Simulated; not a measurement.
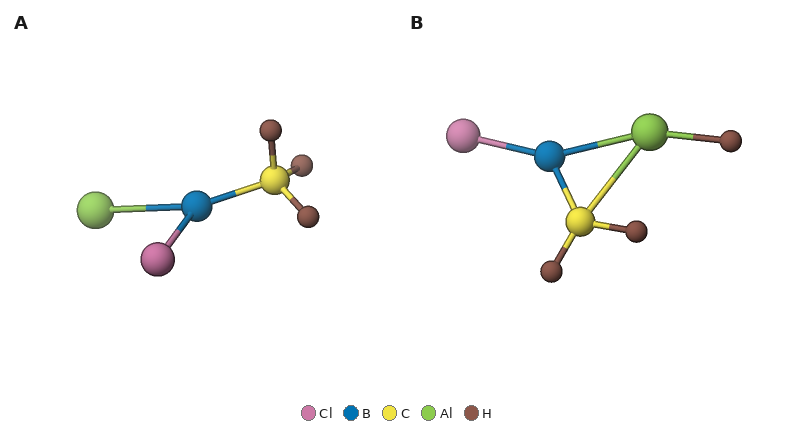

2 stationary structures of one formula. Geometries: PBE0-D4/def2-TZVP. Electronic energies: PBE-D4/def2-TZVPP, without zero-point energy. No frequency run is at hand to confirm each as a minimum. Each is one conformer, not always the lowest.

> Which is lowest in energy, and by how much?

A is lowest (C1); B lies 4.7 kcal/mol above it (Cs).

Timing: of two timed runs behind this (PBE-D4/def2-TZVPP), the shorter took 2.2 s of wall time and the longer 2.4 s, on 2 threads of Arm Neoverse V1. Shared hosts; development build.
